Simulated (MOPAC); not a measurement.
# CH6GeNP (SMILES C=[N][GeH2][PH2]), step by step, part 2 of 2

MOPAC 23.2.5.

**5. Base: a saddle-point search at AM1 (run 4)**

ch6genp.mop reads:

```
am1 gnorm=0.1 ts cycles=150 aux(precision=9) threads=1
CH6GeNP ts

C     -1.762169 1    -0.253266 1    -0.902609 1
N     -1.054837 1     0.292376 1    -0.011613 1
Ge     0.742985 1    -0.264268 1    -0.040719 1
P      1.986080 1     0.435816 1     1.628686 1
H     -1.435372 1    -0.997348 1    -1.656403 1
H     -2.832928 1     0.025406 1    -0.972084 1
H      1.246258 1    -1.095424 1    -1.254472 1
H      2.315645 1    -0.884242 1     1.807254 1
H      1.029521 1     1.000960 1     2.415530 1
H      2.791658 1     1.261846 1     0.907420 1
```

On the command line:

```sh
$ mopac ch6genp.mop
```

ch6genp.out:

```text
MOPAC v23.2.5
AM1 CALCULATION RESULTS

 *  AM1        - The AM1 Hamiltonian to be used
 *  TS         - USE EF ROUTINE FOR TS SEARCH
 *  THREADS=1  - MULTI-THREADING NOT USED
 *  CYCLES=    - DO A MAXIMUM OF 150 STEPS
 *  GNORM      - EXIT WHEN GRADIENT NORM DROPS BELOW 0.100
 *  AUX        - OUTPUT AUXILIARY INFORMATION
am1 gnorm=0.1 ts cycles=150 aux(precision=9) threads=1
 CH6GeNP ts

   ATOM   CHEMICAL          X               Y               Z
  NUMBER   SYMBOL      (ANGSTROMS)     (ANGSTROMS)     (ANGSTROMS)

     1       C         -1.76216900  *  -0.25326600  *  -0.90260900  *
     2       N         -1.05483700  *   0.29237600  *  -0.01161300  *
     3      Ge          0.74298500  *  -0.26426800  *  -0.04071900  *
     4       P          1.98608000  *   0.43581600  *   1.62868600  *
     5       H         -1.43537200  *  -0.99734800  *  -1.65640300  *
     6       H         -2.83292800  *   0.02540600  *  -0.97208400  *
     7       H          1.24625800  *  -1.09542400  *  -1.25447200  *
     8       H          2.31564500  *  -0.88424200  *   1.80725400  *
     9       H          1.02952100  *   1.00096000  *   2.41553000  *
    10       H          2.79165800  *   1.26184600  *   0.90742000  *

          CARTESIAN COORDINATES

    NO.       ATOM           X           Y           Z

     1         C         -1.7622     -0.2533     -0.9026
     2         N         -1.0548      0.2924     -0.0116
     3        Ge          0.7430     -0.2643     -0.0407
     4         P          1.9861      0.4358      1.6287
     5         H         -1.4354     -0.9973     -1.6564
     6         H         -2.8329      0.0254     -0.9721
     7         H          1.2463     -1.0954     -1.2545
     8         H          2.3156     -0.8842      1.8073
     9         H          1.0295      1.0010      2.4155
    10         H          2.7917      1.2618      0.9074

           Empirical Formula: C H6 N Ge P  =    10 atoms

      MOLECULAR POINT GROUP   :   C1

      RHF CALCULATION, NO. OF DOUBLY OCCUPIED LEVELS = 12

          Transition state refinement using EF

          HESSIAN CALCULATED NUMERICALLY

 CYCLE:     1 TIME:   0.078 TIME LEFT:  2.00D  GRAD.:    15.326 HEAT:  76.88440
 CYCLE:     2 TIME:   0.008 TIME LEFT:  2.00D  GRAD.:     5.280 HEAT:  76.84411
 CYCLE:     3 TIME:   0.000 TIME LEFT:  2.00D  GRAD.:     3.415 HEAT:  76.69943
 CYCLE:     4 TIME:   0.008 TIME LEFT:  2.00D  GRAD.:     5.441 HEAT:  76.44589
 CYCLE:     5 TIME:   0.008 TIME LEFT:  2.00D  GRAD.:    10.003 HEAT:  76.09357
 CYCLE:     6 TIME:   0.000 TIME LEFT:  2.00D  GRAD.:    11.981 HEAT:  75.51364
 CYCLE:     7 TIME:   0.008 TIME LEFT:  2.00D  GRAD.:    16.639 HEAT:  74.80989
 CYCLE:     8 TIME:   0.008 TIME LEFT:  2.00D  GRAD.:    25.410 HEAT:  73.81061
 CYCLE:     8 TIME:   0.000 TIME LEFT:  2.00D  GRAD.:    14.657 HEAT:  74.49027
 CYCLE:     9 TIME:   0.008 TIME LEFT:  2.00D  GRAD.:    13.431 HEAT:  73.91007
 CYCLE:    10 TIME:   0.000 TIME LEFT:  2.00D  GRAD.:     9.977 HEAT:  72.84847
 CYCLE:    11 TIME:   0.008 TIME LEFT:  2.00D  GRAD.:    16.453 HEAT:  72.42505
 CYCLE:    12 TIME:   0.000 TIME LEFT:  2.00D  GRAD.:    12.713 HEAT:  71.98024
 CYCLE:    13 TIME:   0.008 TIME LEFT:  2.00D  GRAD.:    10.354 HEAT:  71.53908
 CYCLE:    14 TIME:   0.000 TIME LEFT:  2.00D  GRAD.:    10.234 HEAT:  71.05198
 CYCLE:    15 TIME:   0.008 TIME LEFT:  2.00D  GRAD.:     9.404 HEAT:  70.66363
 CYCLE:    16 TIME:   0.000 TIME LEFT:  2.00D  GRAD.:     9.059 HEAT:  70.18303
 CYCLE:    17 TIME:   0.008 TIME LEFT:  2.00D  GRAD.:     8.596 HEAT:  69.84283
 CYCLE:    18 TIME:   0.000 TIME LEFT:  2.00D  GRAD.:     7.618 HEAT:  69.42969
 CYCLE:    19 TIME:   0.008 TIME LEFT:  2.00D  GRAD.:     7.377 HEAT:  69.15460
 CYCLE:    20 TIME:   0.000 TIME LEFT:  2.00D  GRAD.:     8.793 HEAT:  68.83668
 CYCLE:    21 TIME:   0.008 TIME LEFT:  2.00D  GRAD.:     6.512 HEAT:  68.59600
 CYCLE:    22 TIME:   0.000 TIME LEFT:  2.00D  GRAD.:     7.893 HEAT:  68.29060
 CYCLE:    23 TIME:   0.008 TIME LEFT:  2.00D  GRAD.:     7.757 HEAT:  68.00456
 CYCLE:    24 TIME:   0.008 TIME LEFT:  2.00D  GRAD.:    10.062 HEAT:  67.69067
 CYCLE:    25 TIME:   0.008 TIME LEFT:  2.00D  GRAD.:    21.223 HEAT:  67.59952
 CYCLE:    26 TIME:   0.008 TIME LEFT:  2.00D  GRAD.:    14.668 HEAT:  67.55128
 CYCLE:    27 TIME:   0.000 TIME LEFT:  2.00D  GRAD.:    13.702 HEAT:  67.51588
 CYCLE:    28 TIME:   0.000 TIME LEFT:  2.00D  GRAD.:    29.492 HEAT:  67.51051
 CYCLE:    29 TIME:   0.008 TIME LEFT:  2.00D  GRAD.:    15.405 HEAT:  67.39430
 CYCLE:    30 TIME:   0.000 TIME LEFT:  2.00D  GRAD.:     7.806 HEAT:  67.33023
 CYCLE:    31 TIME:   0.000 TIME LEFT:  2.00D  GRAD.:     4.112 HEAT:  67.27918
 CYCLE:    32 TIME:   0.008 TIME LEFT:  2.00D  GRAD.:     5.201 HEAT:  67.23263
 CYCLE:    33 TIME:   0.000 TIME LEFT:  2.00D  GRAD.:     4.632 HEAT:  67.18212
 CYCLE:    34 TIME:   0.008 TIME LEFT:  2.00D  GRAD.:     4.640 HEAT:  67.12890
 CYCLE:    35 TIME:   0.008 TIME LEFT:  2.00D  GRAD.:     3.543 HEAT:  67.08226
 CYCLE:    36 TIME:   0.000 TIME LEFT:  2.00D  GRAD.:     4.480 HEAT:  67.03527
 CYCLE:    37 TIME:   0.000 TIME LEFT:  2.00D  GRAD.:     3.817 HEAT:  66.99139
 CYCLE:    38 TIME:   0.008 TIME LEFT:  2.00D  GRAD.:     4.916 HEAT:  66.92701
 CYCLE:    39 TIME:   0.000 TIME LEFT:  2.00D  GRAD.:     7.198 HEAT:  66.89858
 CYCLE:    40 TIME:   0.008 TIME LEFT:  2.00D  GRAD.:     8.397 HEAT:  66.86563
 CYCLE:    41 TIME:   0.000 TIME LEFT:  2.00D  GRAD.:     4.299 HEAT:  66.82502
 CYCLE:    42 TIME:   0.008 TIME LEFT:  2.00D  GRAD.:     5.667 HEAT:  66.81351
 CYCLE:    43 TIME:   0.000 TIME LEFT:  2.00D  GRAD.:     4.182 HEAT:  66.81067
 CYCLE:    44 TIME:   0.000 TIME LEFT:  2.00D  GRAD.:     4.825 HEAT:  66.80993
 CYCLE:    45 TIME:   0.008 TIME LEFT:  2.00D  GRAD.:     5.237 HEAT:  66.80180
 CYCLE:    46 TIME:   0.000 TIME LEFT:  2.00D  GRAD.:     3.552 HEAT:  66.79539
 CYCLE:    47 TIME:   0.000 TIME LEFT:  2.00D  GRAD.:     4.729 HEAT:  66.78893
 CYCLE:    48 TIME:   0.008 TIME LEFT:  2.00D  GRAD.:     4.496 HEAT:  66.78247
 CYCLE:    49 TIME:   0.000 TIME LEFT:  2.00D  GRAD.:     5.771 HEAT:  66.77781
 CYCLE:    50 TIME:   0.000 TIME LEFT:  2.00D  GRAD.:     5.807 HEAT:  66.77430
 CYCLE:    51 TIME:   0.008 TIME LEFT:  2.00D  GRAD.:     5.963 HEAT:  66.77096
 CYCLE:    52 TIME:   0.000 TIME LEFT:  2.00D  GRAD.:     4.149 HEAT:  66.76687
 CYCLE:    53 TIME:   0.000 TIME LEFT:  2.00D  GRAD.:     3.648 HEAT:  66.76615
 CYCLE:    54 TIME:   0.008 TIME LEFT:  2.00D  GRAD.:     5.048 HEAT:  66.76773
 CYCLE:    55 TIME:   0.000 TIME LEFT:  2.00D  GRAD.:     6.677 HEAT:  66.77599
 CYCLE:    56 TIME:   0.000 TIME LEFT:  2.00D  GRAD.:     6.343 HEAT:  66.77473
 CYCLE:    57 TIME:   0.008 TIME LEFT:  2.00D  GRAD.:     2.615 HEAT:  66.76906
 CYCLE:    58 TIME:   0.000 TIME LEFT:  2.00D  GRAD.:     3.310 HEAT:  66.76402
 CYCLE:    59 TIME:   0.000 TIME LEFT:  2.00D  GRAD.:     2.574 HEAT:  66.75920
 CYCLE:    60 TIME:   0.008 TIME LEFT:  2.00D  GRAD.:     2.071 HEAT:  66.75144
 CYCLE:    61 TIME:   0.000 TIME LEFT:  2.00D  GRAD.:     0.922 HEAT:  66.74629
 CYCLE:    62 TIME:   0.008 TIME LEFT:  2.00D  GRAD.:     1.138 HEAT:  66.74296
 CYCLE:    63 TIME:   0.000 TIME LEFT:  2.00D  GRAD.:     1.545 HEAT:  66.73877
 CYCLE:    64 TIME:   0.000 TIME LEFT:  2.00D  GRAD.:     0.960 HEAT:  66.73758
 CYCLE:    65 TIME:   0.008 TIME LEFT:  2.00D  GRAD.:     0.557 HEAT:  66.73745
 CYCLE:    66 TIME:   0.000 TIME LEFT:  2.00D  GRAD.:     1.052 HEAT:  66.73792
 CYCLE:    67 TIME:   0.000 TIME LEFT:  2.00D  GRAD.:     0.399 HEAT:  66.73695
 CYCLE:    68 TIME:   0.008 TIME LEFT:  2.00D  GRAD.:     0.348 HEAT:  66.73678
 CYCLE:    69 TIME:   0.000 TIME LEFT:  2.00D  GRAD.:     0.409 HEAT:  66.73654
 CYCLE:    70 TIME:   0.000 TIME LEFT:  2.00D  GRAD.:     0.351 HEAT:  66.73632
 CYCLE:    71 TIME:   0.000 TIME LEFT:  2.00D  GRAD.:     0.316 HEAT:  66.73616
 CYCLE:    72 TIME:   0.008 TIME LEFT:  2.00D  GRAD.:     1.915 HEAT:  66.73835
 CYCLE:    73 TIME:   0.000 TIME LEFT:  2.00D  GRAD.:     4.086 HEAT:  66.74114
 CYCLE:    74 TIME:   0.016 TIME LEFT:  2.00D  GRAD.:     4.864 HEAT:  66.74267
 CYCLE:    74 TIME:   0.000 TIME LEFT:  2.00D  GRAD.:     1.397 HEAT:  66.73591
 CYCLE:    75 TIME:   0.000 TIME LEFT:  2.00D  GRAD.:     1.057 HEAT:  66.73596
 CYCLE:    76 TIME:   0.008 TIME LEFT:  2.00D  GRAD.:     1.800 HEAT:  66.73621
 CYCLE:    77 TIME:   0.000 TIME LEFT:  2.00D  GRAD.:     3.129 HEAT:  66.73832
 CYCLE:    77 TIME:   0.008 TIME LEFT:  2.00D  GRAD.:     0.630 HEAT:  66.73571
 CYCLE:    78 TIME:   0.000 TIME LEFT:  2.00D  GRAD.:     0.251 HEAT:  66.73566
 CYCLE:    79 TIME:   0.000 TIME LEFT:  2.00D  GRAD.:     0.850 HEAT:  66.73586
 CYCLE:    80 TIME:   0.008 TIME LEFT:  2.00D  GRAD.:     0.885 HEAT:  66.73612
 CYCLE:    81 TIME:   0.000 TIME LEFT:  2.00D  GRAD.:     0.247 HEAT:  66.73563
 CYCLE:    82 TIME:   0.000 TIME LEFT:  2.00D  GRAD.:     0.178 HEAT:  66.73563
 CYCLE:    83 TIME:   0.000 TIME LEFT:  2.00D  GRAD.:     0.091 HEAT:  66.73561

     GRADIENT =  0.09057 IS LESS THAN CUTOFF =  0.10000

 -------------------------------------------------------------------------------
 am1 gnorm=0.1 ts cycles=150 aux(precision=9) threads=1
 CH6GeNP ts

     GEOMETRY OPTIMISED USING EIGENVECTOR FOLLOWING (TS).
     SCF FIELD WAS ACHIEVED

                              AM1 CALCULATION

          FINAL HEAT OF FORMATION =         66.73561 KCAL/MOL =     279.22181 KJ/MOL

          COSMO AREA              =        133.75 SQUARE ANGSTROMS
          COSMO VOLUME            =        120.79 CUBIC ANGSTROMS

          GRADIENT NORM           =          0.09057          =       0.02864 PER ATOM
          IONIZATION POTENTIAL    =          7.931852 EV
          HOMO LUMO ENERGIES (EV) =         -7.932 -0.874
          NO. OF FILLED LEVELS    =         12
          MOLECULAR WEIGHT        =        135.6289         POINT GROUP:  C1

          MOLECULAR DIMENSIONS (Angstroms)

            Atom       Atom       Distance
            H    10    H     5     6.68243
            H     9    H     7     3.93733
            H     6    H     8     2.81193

          SCF CALCULATIONS        =        123

          WALL-CLOCK TIME         =      0.391 SECONDS
          COMPUTATION TIME        =      0.368 SECONDS

   ATOM   CHEMICAL          X               Y               Z
  NUMBER   SYMBOL      (ANGSTROMS)     (ANGSTROMS)     (ANGSTROMS)

     1       C         -2.00236906  *  -0.26846735  *  -0.76630155  *
     2       N         -0.84139774  *  -0.01635546  *  -0.39572249  *
     3      Ge          0.85837657  *  -0.37813243  *  -0.12155383  *
     4       P          1.92368325  *   0.63831520  *   1.68185976  *
     5       H         -2.33565571  *  -1.26029009  *  -1.14764338  *
     6       H         -2.80434928  *   0.50039962  *  -0.73479514  *
     7       H          1.55045535  *  -0.29817157  *  -1.50046573  *
     8       H          1.52433420  *  -0.86725830  *   1.50231078  *
     9       H          1.33264598  *   1.32895675  *   2.69939782  *
    10       H          3.24749711  *   0.95469212  *   1.78103639  *

                             CARTESIAN COORDINATES

   1    C       -2.002369061    -0.268467345    -0.766301547
   2    N       -0.841397739    -0.016355462    -0.395722493
   3   Ge        0.858376570    -0.378132428    -0.121553834
   4    P        1.923683253     0.638315203     1.681859762
   5    H       -2.335655711    -1.260290085    -1.147643384
   6    H       -2.804349280     0.500399619    -0.734795142
   7    H        1.550455352    -0.298171574    -1.500465726
   8    H        1.524334203    -0.867258301     1.502310784
   9    H        1.332645980     1.328956745     2.699397824
  10    H        3.247497109     0.954692119     1.781036389

           Empirical Formula: C H6 N Ge P  =    10 atoms

      MOLECULAR POINT GROUP   :   C1

                  EIGENVALUES
 -35.98973 -23.21562 -22.19102 -16.49673 -15.64290 -13.90241 -13.42456 -12.51561
 -11.94115 -10.12375  -9.30302  -7.93185  -0.87381   0.78439   1.28506   1.96972
   2.05418   2.83193   3.11654   3.86403   4.47575   6.52989

              NET ATOMIC CHARGES AND DIPOLE CONTRIBUTIONS

  ATOM NO.   TYPE          CHARGE      No. of ELECS.   s-Pop       p-Pop
    1          C           0.031791        3.9682     1.24890     2.71931
    2          N          -0.561818        5.5618     1.60876     3.95306
    3         Ge           0.888324        3.1117     1.07672     2.03496
    4          P          -1.057444        6.0574     1.82352     4.23393
    5          H           0.069041        0.9310     0.93096
    6          H           0.100245        0.8998     0.89975
    7          H          -0.194989        1.1950     1.19499
    8          H           0.263894        0.7361     0.73611
    9          H           0.229984        0.7700     0.77002
   10          H           0.230972        0.7690     0.76903
 DIPOLE           X         Y         Z       TOTAL
 POINT-CHG.    -0.713    -3.322    -0.577     3.447
 HYBRID        -0.813     2.332    -0.772     2.587
 SUM           -1.527    -0.991    -1.349     2.265

          ATOMIC ORBITAL ELECTRON POPULATIONS

     Atom    s        px        py        pz
    1  C   1.24890   0.88732   0.96550   0.86649
    2  N   1.60876   1.13893   1.63005   1.18408
    3 Ge   1.07672   0.53867   0.56462   0.93167
    4  P   1.82352   1.24497   1.49341   1.49554
    5  H   0.93096
    6  H   0.89975
    7  H   1.19499
    8  H   0.73611
    9  H   0.77002
   10  H   0.76903

 *                    *
 * JOB ENDED NORMALLY *
 *                    *

 TOTAL JOB TIME:             0.39 SECONDS

 == MOPAC DONE ==
```

Wall time 0.42 s (1 thread of Arm Neoverse N1, shared host).

The path in brief:

| step | energy from the first frame kept (eV) | largest force (eV/Å) |
| --- | --- | --- |
| 0 | 0.0000 | 0.3317 |
| 4 | -0.0343 | 0.3071 |
| 8 | -0.1038 | 0.4953 |
| 12 | -0.2127 | 0.3107 |
| 16 | -0.2906 | 0.1938 |
| 20 | -0.3490 | 0.2217 |
| 24 | -0.3987 | 0.2308 |
| 28 | -0.4065 | 0.9105 |
| 32 | -0.4185 | 0.1359 |
| 36 | -0.4271 | 0.1116 |
| 40 | -0.4345 | 0.1964 |
| 44 | -0.4369 | 0.1115 |
| 48 | -0.4381 | 0.1235 |
| 52 | -0.4387 | 0.1216 |
| 56 | -0.4384 | 0.2177 |
| 60 | -0.4394 | 0.0577 |
| 64 | -0.4400 | 0.0231 |
| 68 | -0.4400 | 0.0095 |
| 72 | -0.4400 | 0.0633 |
| 76 | -0.4401 | 0.0299 |
| 80 | -0.4401 | 0.0063 |
| 84 | -0.4401 | 0.0052 |
| 85 | -0.4401 | 0.0022 |

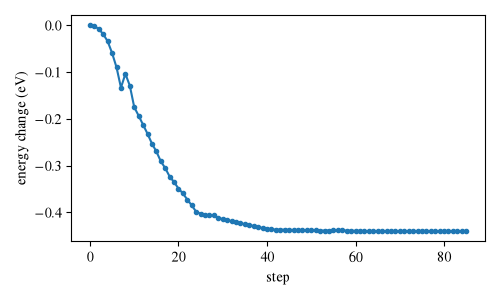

Energy along the run.

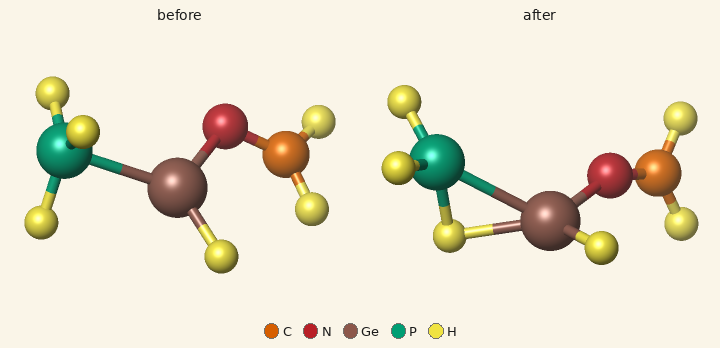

Before and after, at one scale.

After the run. Bond lengths: C1–N2 1.244 Å, N2–Ge3 1.759 Å, Ge3–P4 2.328 Å, C1–H5 1.114 Å, C1–H6 1.111 Å, Ge3–H7 1.545 Å, P4–H8 1.568 Å, P4–H9 1.364 Å, P4–H10 1.365 Å. Some angles: C1–N2–Ge3 155.0°, N2–Ge3–P4 118.2°, N2–C1–H5 124.2°, N2–C1–H6 121.6°, N2–Ge3–H7 106.4°, P4–Ge3–H7 117.6°, Ge3–P4–H8 51.4°, Ge3–P4–H9 126.9°, Ge3–P4–H10 127.0°, H5–C1–H6 114.2°.

**6. Base: the harmonic vibrations at AM1 (run 5)**

job.mop reads:

```
AM1 THERMO FORCE THREADS=1 AUX(PRECISION=6)
frequencies of CH6GeNP

C -2.002369 1 -0.268467 1 -0.766302 1
N -0.841398 1 -0.016355 1 -0.395722 1
Ge 0.858377 1 -0.378132 1 -0.121554 1
P 1.923683 1 0.638315 1 1.681860 1
H -2.335656 1 -1.260290 1 -1.147643 1
H -2.804349 1 0.500400 1 -0.734795 1
H 1.550455 1 -0.298172 1 -1.500466 1
H 1.524334 1 -0.867258 1 1.502311 1
H 1.332646 1 1.328957 1 2.699398 1
H 3.247497 1 0.954692 1 1.781036 1
```

On the command line:

```sh
$ mopac job.mop
```

job.out (excerpt; [...] marks lines left out):

```text
MOPAC v23.2.5
AM1 CALCULATION RESULTS
[...]
           Empirical Formula: C H6 N Ge P  =    10 atoms
      MOLECULAR POINT GROUP   :   C1
[...]
 DIPOLE           X         Y         Z       TOTAL
 POINT-CHG.    -1.510     3.007    -0.745     3.447
 HYBRID        -0.516    -2.169     1.313     2.587
 SUM           -2.026     0.838     0.568     2.265
          GRADIENT NORM =   0.11530
[...]
         ENERGY IS NOT MEANINGFULL. ZERO POINT ENERGY PRINTED
[...]
 FREQUENCY          -433.63         Ge 3 -- H  8         +22.8% (-51.3%)     43.2%
[...]
 FREQUENCY            38.05         C  1 -- N  2         +28.7% (999.0%)      0.0%
[...]
 FREQUENCY          2458.50         P  4 -- H 10         +57.0% ( 76.2%)     98.5%
[...]
 FREQUENCY          2476.13         P  4 -- H  9         +57.3% ( 75.2%)     98.4%
[...]
 FREQUENCY          3023.59         C  1 -- H  5         +71.7% ( 87.4%)     99.4%
[...]
 FREQUENCY          3083.37         C  1 -- H  6         +72.8% ( 85.5%)     98.4%
[...]
           FORCE CONSTANT IN CARTESIAN COORDINATES (Millidynes/A)
    ATOM   CHEMICAL       X               Y               Z
   NUMBER   SYMBOL  FORCE CONSTANT  FORCE CONSTANT  FORCE CONSTANT
      1       C       18.452188        7.584352        2.213243
      2       N       19.756137        1.045226        0.791133
      3      Ge        4.236457        1.502069        3.034189
      4       P        4.924223        3.797037        2.399469
      5       H        2.235155        3.688670        0.306161
      6       H        2.106697        3.922181        0.329172
      7       H        0.279661        0.340949        1.913812
      8       H        0.137904        0.957907        0.996978
      9       H        0.276946        2.216933        1.350997
     10       H        3.323229        0.218507        0.286834
[...]
 * JOB ENDED NORMALLY *
[...]
```

Run time: 0.21 s. Hardware: 1 thread of Arm Neoverse N1, shared host.

**7. Base: a reaction path at AM1 (path step 0.1 angstrom) (run 6)**

calc.mop reads:

```
AM1 X-PRIORITY=0.1 IRC=1* CYCLES=60 AUX(PRECISION=6) THREADS=1
CH6GeNP, AM1

C -2.002369 1 -0.268467 1 -0.766302 1
N -0.841398 1 -0.016355 1 -0.395722 1
Ge 0.858377 1 -0.378132 1 -0.121554 1
P 1.923683 1 0.638315 1 1.681860 1
H -2.335656 1 -1.260290 1 -1.147643 1
H -2.804349 1 0.500400 1 -0.734795 1
H 1.550455 1 -0.298172 1 -1.500466 1
H 1.524334 1 -0.867258 1 1.502311 1
H 1.332646 1 1.328957 1 2.699398 1
H 3.247497 1 0.954692 1 1.781036 1
```

On the command line:

```sh
$ mopac calc.mop
```

calc.out (excerpt; [...] marks lines left out):

```text
MOPAC v23.2.5
AM1 CALCULATION RESULTS
[...]
          CARTESIAN COORDINATES
    NO.       ATOM           X           Y           Z
     1         C         -2.0024     -0.2685     -0.7663
     2         N         -0.8414     -0.0164     -0.3957
     3        Ge          0.8584     -0.3781     -0.1216
     4         P          1.9237      0.6383      1.6819
     5         H         -2.3357     -1.2603     -1.1476
     6         H         -2.8043      0.5004     -0.7348
     7         H          1.5505     -0.2982     -1.5005
     8         H          1.5243     -0.8673      1.5023
     9         H          1.3326      1.3290      2.6994
    10         H          3.2475      0.9547      1.7810
           Empirical Formula: C H6 N Ge P  =    10 atoms
      MOLECULAR POINT GROUP   :   C1
[...]
 DIPOLE           X         Y         Z       TOTAL
 POINT-CHG.    -1.510     3.007    -0.745     3.447
 HYBRID        -0.516    -2.169     1.313     2.587
 SUM           -2.026     0.838     0.568     2.265
          GRADIENT NORM =   0.14073
[...]
     POINT   POTENTIAL  +  ENERGY LOST   =   TOTAL      ERROR    REF%   MOVEMENT
       1      66.73561      0.00000         66.73561   0.00000     1   %  0.0000
[...]
     POINT   POTENTIAL  +  ENERGY LOST   =   TOTAL      ERROR    REF%   MOVEMENT
       1      66.73561      0.00000         66.73561   0.00000     1   %  0.0000
[...]
 * JOB ENDED NORMALLY *
[...]
```

Wall time 4.2 s (1 thread of Arm Neoverse N1, shared host).

The path in brief:

| step | energy from the first frame kept (eV) |
| --- | --- |
| 0 | 0.0000 |
| 5 | 0.0418 |
| 10 | 0.0840 |
| 15 | 0.1158 |
| 20 | 0.1296 |
| 25 | 0.1329 |
| 30 | 0.1361 |
| 35 | 0.1440 |
| 40 | 0.1576 |
| 45 | 0.1758 |
| 50 | 0.2059 |
| 55 | 0.2398 |
| 60 | 0.2522 |
| 65 | 0.1894 |
| 70 | -0.0170 |
| 75 | -0.2777 |
| 80 | -0.4649 |
| 85 | -0.5801 |
| 90 | -0.6566 |
| 95 | -0.7151 |
| 100 | -0.7701 |
| 105 | -0.8236 |
| 110 | -0.8678 |
| 115 | -0.8982 |
| 118 | -0.9090 |

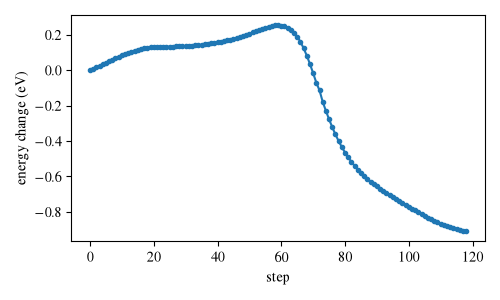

Energy along the run.

**8. Results**

What follows sums up all 2 parts.

| quantity | value |
| --- | --- |
| run 1, AM1: dipole moment | 3.40 D |
| run 1, AM1: HOMO energy | -9.74 eV |
| run 1, AM1: LUMO energy | -0.97 eV |
| run 1, AM1: HOMO–LUMO gap | 8.78 eV |
| run 1, AM1: heat of formation | 39.5 kcal/mol |
| base, run 2: dipole moment | 4.69 D |
| base, run 2: HOMO energy | -9.24 eV |
| base, run 2: LUMO energy | -0.51 eV |
| base, run 2: HOMO–LUMO gap | 8.73 eV |
| base, run 2: heat of formation | 46.1 kcal/mol |
| run 3, AM1: dipole moment | 5.78 D |
| run 3, AM1: HOMO energy | -7.78 eV |
| run 3, AM1: LUMO energy | -2.04 eV |
| run 3, AM1: HOMO–LUMO gap | 5.74 eV |
| run 3, AM1: heat of formation | 76.8 kcal/mol |
| run 3, AM1: largest force on an atom | 0.248 eV/Å |
| base, run 4: dipole moment | 2.27 D |
| base, run 4: HOMO energy | -7.93 eV |
| base, run 4: LUMO energy | -0.87 eV |
| base, run 4: HOMO–LUMO gap | 7.06 eV |
| base, run 4: heat of formation | 66.7 kcal/mol |
| base, run 5: heat of formation | 66.7 kcal/mol |
| base, run 5: lowest harmonic wavenumber | 434i cm⁻¹ (imaginary) |
| base, run 5: highest harmonic wavenumber | 3083 cm⁻¹ |
| base, run 6: heat of formation | 66.7 kcal/mol |

**Reading.** The optimisation (run 1, AM1) took 175 steps and changed the energy by -0.199 eV. The optimisation (base, run 2) took 174 steps and changed the energy by -3.853 eV. 1 mode is imaginary (lowest 434i cm⁻¹): a first-order saddle point.
